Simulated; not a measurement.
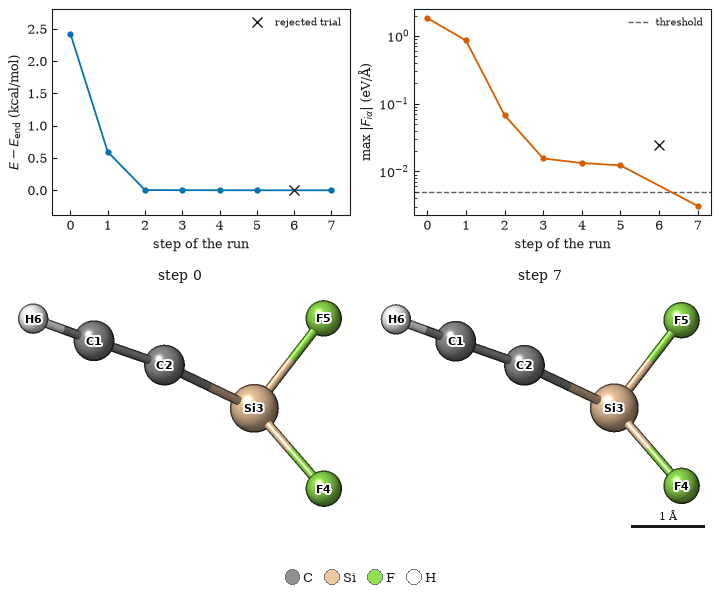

First and last geometry of a relaxation of C2HF2Si (multiplicity 2), with the history of the run. The picture is a ball-and-stick view, seen at a tilt.

The start comes from PBE-D4/def2-SVP.

Level of theory: UKS PBE0-D4/def2-TZVP.

The input:
```yaml
crystal:
  periodic: [false, false, false]
  atoms:
    - {symbol: C, position_ang: [-0.088047, 0.318824, 1.723499]}
    - {symbol: C, position_ang: [-0.080540, 0.110828, 0.510642]}
    - {symbol: Si, position_ang: [-0.346194, -0.086579, -1.283168]}
    - {symbol: F, position_ang: [-0.163064, -1.657628, -1.691764]}
    - {symbol: F, position_ang: [0.790293, 0.757700, -2.098199]}
    - {symbol: H, position_ang: [-0.070447, 0.492855, 2.792790]}
basis:
  gaussian: {orbitals: def2-TZVP}
magnetization: {spin_polarized: true, initial_magnetization: 1}
hamiltonian: {xc: pbe0, dispersion: d4}
relax: {f_tol: 0.005, max_steps: 150}
```

### Read the history and describe the run.

It converged. The largest moves after the best rigid fit, 0.049 Å, are those of F4 and F5. By element the largest moves are F 0.049 Å, H 0.045 Å, C 0.028 Å, Si 0.014 Å. Among the contacts that change: Si3–F4 1.634 → 1.588 Å, C1–C2 1.231 → 1.207 Å, C1–H6 1.084 → 1.067 Å, C2–Si3 1.824 → 1.809 Å. The energy falls by 2.43 kcal/mol in 6 accepted moves (7 points after the start). The largest force component goes from 1.8 to 0.0031 eV/Å. The line search rejected the trial step at point 6 of the run, counted from 0.

Run time: a run of the PBE0-D4/def2-TZVP relaxation behind this (6 atoms in its input) took 25 s on 4 threads of Arm Neoverse V1. Launch command: `dft run in.yaml --threads 4 --pin off --events-out ev --progress --plain --max-ram 10444MiB`. The host was shared, and the program was a development build.
